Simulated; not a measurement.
Molecular dynamics, with input and output: LiH₁₇O₉ (part 3 of 3)

LiH₁₇O₉ (disordered cell, 27 atoms in the cell); DFT r2SCAN, scalar-relativistic, plane waves, PAW, no spin polarisation; cutoff 500 eV, 1×1×1 k-mesh, Fermi–Dirac smearing of 0.05 eV. It belongs to a series of runs on one base structure; here: dynamics from the start.

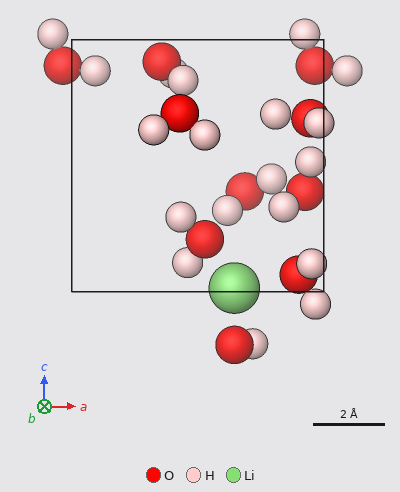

Fig. 1: The geometry at step 16 of the log (spheres-only view of the cell of the calculation, along the b axis).

### Trajectory as extended XYZ, continued
```
27
Lattice="7.1739 0.0000 0.0000 0.0000 7.1739 0.0000 0.0000 0.0000 7.1739" Properties=species:S:1:pos:R:3:forces:R:3 step=13 time_fs=6.5 energy=-5596.58593 temperature=256.8
O    -0.7100    2.5002    0.4844   -0.1800   1.1171  -0.8434
H    -0.2338    2.6358   -0.3653   -0.4682   0.4188  -0.0209
H    -0.3569    1.6833    0.7654    0.2820  -1.4516   0.8421
O     6.9320    6.0514    6.4373    0.5742   0.6366  -2.4927
H     7.8464    5.7240    6.2662   -0.7515  -0.0871   1.0844
H     6.6252    5.9224    7.3071    0.2479  -0.5460   1.5500
O     3.7924    4.2021    1.4828   -1.4805  -0.8798   1.3661
H     3.2746    4.7090    0.8076   -0.2746   0.1961  -0.0251
H     3.1067    3.8374    2.1329    1.5319   0.8906  -1.3607
O     2.5623    5.3283    6.5480   -0.3864  -1.5883   0.1012
H     2.8849    6.1600    6.2470    0.4777   1.6074  -0.3108
H     3.1809    4.7112    6.0206    0.0921   0.0173   0.2119
O     4.9238    7.0852    2.8482    1.1064  -0.2676   0.7882
H     4.4179    6.4569    2.3305   -0.0629  -0.2718  -0.0622
H     5.6813    6.5137    3.1901   -1.1858   0.5032  -0.7599
O     3.0802    0.5129    5.0648   -2.0378   0.2699   2.2724
H     2.3585    0.0773    4.6216   -0.3600  -0.1026  -0.2622
H     3.7679    0.4778    4.4597    2.4037  -0.1952  -2.1314
O     6.8016    2.8981    4.9276   -0.5808   1.5195   0.3814
H     6.9847    2.0005    4.7540    0.0515  -1.5205  -0.5262
H     5.7908    3.0650    5.0489    0.6414   0.2245   0.2187
O     6.6368    4.9052    2.8463    0.6506   0.0582   1.2009
H     6.0497    4.3056    2.4049   -0.5729  -0.3805  -0.6161
H     6.7952    4.4042    3.6811    0.1276   0.2595  -0.4708
Li    4.6339    3.1517    0.1104    0.3954  -0.1759  -0.0499
O     4.6299    4.0019    5.6712   -1.0460  -1.2178  -0.0147
H     5.1352    4.7959    5.6838    0.8053   0.9658  -0.0705
27
Lattice="7.1739 0.0000 0.0000 0.0000 7.1739 0.0000 0.0000 0.0000 7.1739" Properties=species:S:1:pos:R:3:forces:R:3 step=14 time_fs=7.0 energy=-5596.57447 temperature=255.0
O    -0.7100    2.4969    0.4838   -0.0637   0.7469  -0.6411
H    -0.2324    2.6409   -0.3627   -0.4391   0.3703  -0.0275
H    -0.3526    1.6755    0.7721    0.1257  -1.0265   0.6549
O     6.9284    6.0514    6.4361    0.5715   0.5503  -2.2228
H     7.8460    5.7252    6.2716   -0.7944  -0.0576   1.0441
H     6.6280    5.9231    7.3127    0.2997  -0.4887   1.3190
O     3.7926    4.2031    1.4845   -1.3478  -1.0420   1.5623
H     3.2843    4.7107    0.8137   -0.4290   0.3242  -0.2007
H     3.1035    3.8373    2.1320    1.5611   0.9123  -1.3830
O     2.5627    5.3297    6.5475   -0.5723  -1.9743   0.2526
H     2.8855    6.1486    6.2383    0.6291   2.0880  -0.4561
H     3.1749    4.7123    6.0183    0.1238  -0.0680   0.2069
O     4.9259    7.0869    2.8488    0.9031  -0.6580   0.5408
H     4.4222    6.4466    2.3232    0.2319   0.0792   0.2452
H     5.6865    6.5180    3.1973   -1.2845   0.5496  -0.8226
O     3.0802    0.5168    5.0679   -2.7136  -0.1407   1.8592
H     2.3481    0.0694    4.6148    0.3503   0.3129   0.1463
H     3.7689    0.4831    4.4631    2.3677  -0.2018  -2.1351
O     6.8001    2.8960    4.9297   -0.4226   1.6585   0.3637
H     7.0026    2.0023    4.7722    0.0854  -1.6775  -0.5310
H     5.7950    3.0542    5.0499    0.4843   0.2327   0.2175
O     6.6384    4.9057    2.8448    0.4252  -0.0880   0.9474
H     6.0470    4.2966    2.4079   -0.3477  -0.1644  -0.4306
H     6.7956    4.4185    3.6845    0.1340   0.1864  -0.3987
Li    4.6323    3.1496    0.1070    0.3957  -0.1682  -0.0614
O     4.6317    4.0012    5.6656   -0.9541  -1.0174   0.0196
H     5.1406    4.7978    5.6849    0.6804   0.7618  -0.0688
27
Lattice="7.1739 0.0000 0.0000 0.0000 7.1739 0.0000 0.0000 0.0000 7.1739" Properties=species:S:1:pos:R:3:forces:R:3 step=15 time_fs=7.5 energy=-5596.60383 temperature=258.9
O    -0.7102    2.4936    0.4834    0.1116   0.2602  -0.4046
H    -0.2318    2.6455   -0.3610   -0.4161   0.3127  -0.0143
H    -0.3471    1.6654    0.7805   -0.0834  -0.4756   0.4118
O     6.9248    6.0516    6.4346    0.4688   0.4505  -1.7370
H     7.8443    5.7257    6.2780   -0.7881  -0.0421   0.9827
H     6.6310    5.9217    7.3215    0.4025  -0.4029   0.8919
O     3.7923    4.2037    1.4862   -1.1033  -1.1145   1.6038
H     3.2927    4.7123    0.8190   -0.5580   0.4438  -0.3657
H     3.1034    3.8388    2.1272    1.4528   0.8551  -1.2645
O     2.5631    5.3304    6.5469   -0.6735  -2.0680   0.3369
H     2.8878    6.1414    6.2286    0.6788   2.2911  -0.5132
H     3.1691    4.7137    6.0165    0.1696  -0.1669   0.1834
O     4.9279    7.0887    2.8495    0.6650  -0.9496   0.2927
H     4.4276    6.4371    2.3157    0.4704   0.3904   0.5124
H     5.6892    6.5241    3.2029   -1.2905   0.5383  -0.8372
O     3.0796    0.5208    5.0712   -2.8091  -0.4795   1.1848
H     2.3398    0.0618    4.6083    0.9023   0.6395   0.4554
H     3.7765    0.4889    4.4620    1.9090  -0.1970  -1.7794
O     6.7983    2.8940    4.9322   -0.1418   1.5178   0.2912
H     7.0202    2.0005    4.7883    0.0506  -1.5507  -0.4847
H     5.8004    3.0447    5.0512    0.2736   0.2338   0.2209
O     6.6402    4.9064    2.8433    0.1686  -0.2847   0.6870
H     6.0439    4.2873    2.4094   -0.0787   0.0908  -0.2093
H     6.7979    4.4324    3.6882    0.1245   0.1242  -0.3589
Li    4.6306    3.1476    0.1032    0.3958  -0.1606  -0.0706
O     4.6334    4.0002    5.6600   -0.7744  -0.6883   0.0567
H     5.1472    4.8018    5.6859    0.4728   0.4320  -0.0722
27
Lattice="7.1739 0.0000 0.0000 0.0000 7.1739 0.0000 0.0000 0.0000 7.1739" Properties=species:S:1:pos:R:3:forces:R:3 step=16 time_fs=8.0 energy=-5596.65918 temperature=278.3
O    -0.7102    2.4903    0.4831    0.2747  -0.2275  -0.1449
H    -0.2330    2.6513   -0.3600   -0.3789   0.2399  -0.0032
H    -0.3417    1.6542    0.7902   -0.2928   0.0914   0.1434
O     6.9213    6.0514    6.4327    0.3169   0.3372  -1.1138
H     7.8420    5.7257    6.2857   -0.7482  -0.0335   0.8988
H     6.6354    5.9194    7.3330    0.5208  -0.2962   0.3484
O     3.7918    4.2040    1.4882   -0.7515  -1.0590   1.4410
H     3.2993    4.7142    0.8228   -0.6368   0.5245  -0.4816
H     3.1075    3.8423    2.1192    1.1863   0.7107  -0.9958
O     2.5634    5.3303    6.5466   -0.6477  -1.8639   0.3103
H     2.8928    6.1391    6.2195    0.6103   2.1832  -0.4567
H     3.1646    4.7149    6.0151    0.2060  -0.2543   0.1595
O     4.9297    7.0904    2.8500    0.4022  -1.1042   0.0696
H     4.4343    6.4282    2.3103    0.6213   0.6267   0.7032
H     5.6881    6.5315    3.2074   -1.1822   0.4667  -0.7938
O     3.0781    0.5250    5.0747   -2.4011  -0.7152   0.3703
H     2.3343    0.0567    4.6039    1.2547   0.8513   0.6470
H     3.7891    0.4946    4.4567    1.1473  -0.1856  -1.1666
O     6.7964    2.8924    4.9348    0.2108   1.1495   0.1904
H     7.0375    1.9955    4.8026   -0.0574  -1.1865  -0.4057
H     5.8050    3.0368    5.0533    0.0620   0.2267   0.2226
O     6.6424    4.9076    2.8420   -0.1101  -0.4910   0.3964
H     6.0405    4.2783    2.4096    0.2139   0.3654   0.0306
H     6.8016    4.4470    3.6914    0.1096   0.0509  -0.3107
Li    4.6291    3.1458    0.0990    0.3944  -0.1539  -0.0714
O     4.6348    3.9986    5.6548   -0.5433  -0.2797   0.0947
H     5.1536    4.8077    5.6867    0.2187   0.0263  -0.0820
27
Lattice="7.1739 0.0000 0.0000 0.0000 7.1739 0.0000 0.0000 0.0000 7.1739" Properties=species:S:1:pos:R:3:forces:R:3 step=18 time_fs=9.0 energy=-5596.72215 temperature=295.7
O    -0.7101    2.4835    0.4820    0.4818  -0.9998   0.3531
H    -0.2374    2.6636   -0.3581   -0.2731   0.0947  -0.0185
H    -0.3336    1.6330    0.8092   -0.6172   1.0179  -0.3398
O     6.9147    6.0516    6.4277   -0.0160   0.1542   0.0959
H     7.8344    5.7262    6.3059   -0.5128  -0.0572   0.6478
H     6.6511    5.9149    7.3560    0.6308  -0.0859  -0.6226
O     3.7910    4.2035    1.4931    0.2754  -0.5087   0.4497
H     3.3086    4.7218    0.8271   -0.6239   0.5174  -0.5128
H     3.1266    3.8565    2.1001    0.1549   0.1539  -0.0121
O     2.5636    5.3286    6.5461   -0.2420  -0.8175  -0.0480
H     2.9093    6.1487    6.2028    0.1893   1.1841  -0.0645
H     3.1582    4.7107    6.0136    0.2233  -0.2816   0.1463
O     4.9332    7.0927    2.8509   -0.2748  -0.9701  -0.3560
H     4.4526    6.4145    2.3036    0.6939   0.8816   0.8731
H     5.6769    6.5509    3.2104   -0.5792   0.1002  -0.4941
O     3.0740    0.5334    5.0822   -0.7338  -0.8194  -1.0651
H     2.3359    0.0575    4.6038    1.3460   0.8980   0.6556
H     3.8260    0.5030    4.4406   -0.6113  -0.1658   0.2372
O     6.7931    2.8897    4.9392    1.0802  -0.0441  -0.0407
H     7.0722    1.9770    4.8264   -0.4628   0.0182  -0.2103
H     5.8131    3.0232    5.0607   -0.3445   0.2001   0.2207
O     6.6474    4.9098    2.8396   -0.5905  -0.8358  -0.1172
H     6.0343    4.2620    2.4111    0.7125   0.8335   0.4281
H     6.8128    4.4728    3.6955    0.0791  -0.0813  -0.2101
Li    4.6271    3.1417    0.0914    0.3850  -0.1336  -0.0640
O     4.6380    3.9939    5.6444   -0.0830   0.5329   0.1857
H     5.1658    4.8208    5.6890   -0.2874  -0.7860  -0.1174
27
Lattice="7.1739 0.0000 0.0000 0.0000 7.1739 0.0000 0.0000 0.0000 7.1739" Properties=species:S:1:pos:R:3:forces:R:3 step=19 time_fs=9.5 energy=-5596.68175 temperature=279.8
O    -0.7100    2.4796    0.4811    0.5169  -1.2492   0.5624
H    -0.2397    2.6683   -0.3569   -0.2110   0.0386  -0.0480
H    -0.3308    1.6244    0.8173   -0.7172   1.3271  -0.5202
O     6.9114    6.0517    6.4258   -0.2096   0.1076   0.6097
H     7.8287    5.7278    6.3180   -0.2997  -0.1017   0.4932
H     6.6605    5.9119    7.3661    0.6166   0.0069  -0.9889
O     3.7907    4.2032    1.4959    0.8676  -0.0860  -0.2717
H     3.3112    4.7279    0.8282   -0.5482   0.4387  -0.4402
H     3.1374    3.8655    2.0913   -0.5075  -0.1978   0.6092
O     2.5638    5.3275    6.5458    0.0197  -0.2230  -0.2685
H     2.9193    6.1572    6.1948   -0.0641   0.5780   0.1706
H     3.1556    4.7071    6.0133    0.2207  -0.2574   0.1465
O     4.9345    7.0936    2.8514   -0.6178  -0.6849  -0.5083
H     4.4664    6.4108    2.3028    0.5840   0.8600   0.8136
H     5.6671    6.5602    3.2113   -0.1231  -0.1531  -0.2546
O     3.0716    0.5372    5.0856    0.1671  -0.7228  -1.4716
H     2.3420    0.0613    4.6078    1.1479   0.7702   0.5091
H     3.8451    0.5052    4.4331   -1.3138  -0.1561   0.7770
O     6.7918    2.8886    4.9407    1.4863  -0.5888  -0.1304
H     7.0875    1.9673    4.8382   -0.6668   0.5643  -0.1417
H     5.8164    3.0166    5.0650   -0.5200   0.1924   0.2219
O     6.6499    4.9105    2.8386   -0.6940  -0.8824  -0.2443
H     6.0335    4.2577    2.4142    0.8143   0.9194   0.5071
H     6.8186    4.4827    3.6968    0.0694  -0.1247  -0.1722
Li    4.6263    3.1396    0.0872    0.3760  -0.1218  -0.0506
O     4.6403    3.9917    5.6396    0.0705   0.8157   0.2299
H     5.1720    4.8250    5.6915   -0.4642  -1.0692  -0.1392
27
Lattice="7.1739 0.0000 0.0000 0.0000 7.1739 0.0000 0.0000 0.0000 7.1739" Properties=species:S:1:pos:R:3:forces:R:3 step=20 time_fs=10.0 energy=-5596.60573 temperature=241.4
O    -0.7097    2.4758    0.4801    0.4793  -1.3684   0.7417
H    -0.2428    2.6722   -0.3559   -0.1331  -0.0041  -0.1036
H    -0.3287    1.6198    0.8249   -0.7579   1.4925  -0.6438
O     6.9086    6.0516    6.4239   -0.4684   0.1008   1.0672
H     7.8211    5.7289    6.3312    0.0036  -0.1769   0.3308
H     6.6686    5.9089    7.3746    0.5767   0.0913  -1.2920
O     3.7908    4.2032    1.4989    1.4098   0.3478  -1.0090
H     3.3126    4.7342    0.8284   -0.4465   0.3295  -0.3287
H     3.1468    3.8741    2.0846   -1.1445  -0.5291   1.2035
O     2.5642    5.3268    6.5459    0.3115   0.3280  -0.5105
H     2.9289    6.1677    6.1863   -0.3185  -0.0221   0.4060
H     3.1550    4.7032    6.0133    0.1934  -0.1986   0.1690
O     4.9357    7.0943    2.8519   -0.9353  -0.3062  -0.6199
H     4.4815    6.4097    2.3026    0.4091   0.7583   0.6813
H     5.6567    6.5677    3.2108    0.3736  -0.4217   0.0165
O     3.0688    0.5409    5.0884    0.9893  -0.5596  -1.6454
H     2.3494    0.0669    4.6133    0.8448   0.5729   0.2941
H     3.8619    0.5057    4.4284   -1.8328  -0.1436   1.1534
O     6.7906    2.8875    4.9423    1.8103  -0.9872  -0.1898
H     7.1006    1.9598    4.8508   -0.8254   0.9592  -0.1044
H     5.8188    3.0101    5.0696   -0.6602   0.1897   0.2216
O     6.6520    4.9110    2.8376   -0.6752  -0.8066  -0.2791
H     6.0354    4.2573    2.4179    0.7892   0.8743   0.4971
H     6.8238    4.4916    3.6978    0.0625  -0.1600  -0.1368
Li    4.6257    3.1370    0.0827    0.3643  -0.1082  -0.0305
O     4.6428    3.9897    5.6351    0.1515   0.9857   0.2691
H     5.1775    4.8264    5.6933   -0.5708  -1.2378  -0.1578
```

This output came from the following input.

### Input file
```yaml
accuracy: low
crystal:
  lattice:
    - [7.173877, 0.0, 0.0]
    - [0.0, 7.173877, 0.0]
    - [0.0, 0.0, 7.173877]
  atoms:
    - { symbol: O, position: [-0.09970472, 0.35460325, 0.06547524] }
    - { symbol: H, position: [-0.04404449, 0.36966093, -0.05857269] }
    - { symbol: H, position: [-0.05787498, 0.23381381, 0.10883125] }
    - { symbol: O, position: [0.97336948, 0.84587638, 0.89758322] }
    - { symbol: H, position: [1.09396231, 0.78467285, 0.8865087] }
    - { symbol: H, position: [0.93614964, 0.81654965, 1.02377914] }
    - { symbol: O, position: [0.52726459, 0.58316848, 0.20397315] }
    - { symbol: H, position: [0.44409742, 0.65521854, 0.11677461] }
    - { symbol: H, position: [0.44730274, 0.54454608, 0.30557581] }
    - { symbol: O, position: [0.35647444, 0.74087789, 0.91371074] }
    - { symbol: H, position: [0.39753398, 0.86701771, 0.88861702] }
    - { symbol: H, position: [0.45499007, 0.66200931, 0.84741054] }
    - { symbol: O, position: [0.68352921, 0.98593436, 0.39772251] }
    - { symbol: H, position: [0.60003719, 0.90916839, 0.31957571] }
    - { symbol: H, position: [0.77960228, 0.89399154, 0.42965134] }
    - { symbol: O, position: [0.43113049, 0.06709112, 0.70080833] }
    - { symbol: H, position: [0.32146296, 0.007546, 0.63555443] }
    - { symbol: H, position: [0.5324983, 0.05124016, 0.60877002] }
    - { symbol: O, position: [0.94866215, 0.40672144, 0.68318908] }
    - { symbol: H, position: [0.94090039, 0.2826818, 0.63206113] }
    - { symbol: H, position: [0.81650185, 0.44731798, 0.7133701] }
    - { symbol: O, position: [0.92306679, 0.68169118, 0.39958474] }
    - { symbol: H, position: [0.8361655, 0.61257833, 0.32195022] }
    - { symbol: H, position: [0.95168709, 0.59546922, 0.50094483] }
    - { symbol: Li, position: [0.65027946, 0.44105851, 0.02375335] }
    - { symbol: O, position: [0.64326462, 0.55901572, 0.79924719] }
    - { symbol: H, position: [0.71680843, 0.67171687, 0.78592438] }
basis:
  ecutwfc: 500.0
kpoints:
  mp_grid: { grid: [1, 1, 1] }
hamiltonian:
  xc: r2scan
scf:
  occupations: { method: fermi_dirac, width: 0.05 }
  lower_state_search: "off"
md:
  timestep: 0.5
  n_steps: 20
  ensemble: nvt_langevin
  temperature: 350.0
  initial_velocities: maxwell_boltzmann
  seed: 135964
  friction: 0.02
```

Command:
```bash
dft run input.yaml --threads 1 --pin off --max-ram 3072MiB --backend cpu --events-out ev --progress --plain --runs-dir out
```

### Summary

| quantity | value |
| --- | --- |
| outcome | finished |
| mean temperature over the second half | 273 K |
| trajectory | 20 steps, 10 fs |
| ensemble | nvt_langevin |
| temperature in the input | 350.0 K |
| time step | 0.5 fs |
| electrons treated | 74 |
| potential energy (free energy of the electrons) (last step) | −5596.6057 eV |
| Fermi energy (last step) | −0.907 eV |
| largest force (length of the vector) (last step) | 2.170 eV/Å |
| hardware | 1 thread of AMD EPYC 7571, 16 GiB of memory available, shared host |
| wall time | 9.1 min |
| peak memory | 0.82 GiB |

### Remarks

The input asks for low accuracy. The k-point mesh may be coarse for a cell of this size, so the results may not be converged. So short a trajectory is not equilibrated. The logged temperature at the start can lie below the typed one, since it is counted over all degrees of freedom.
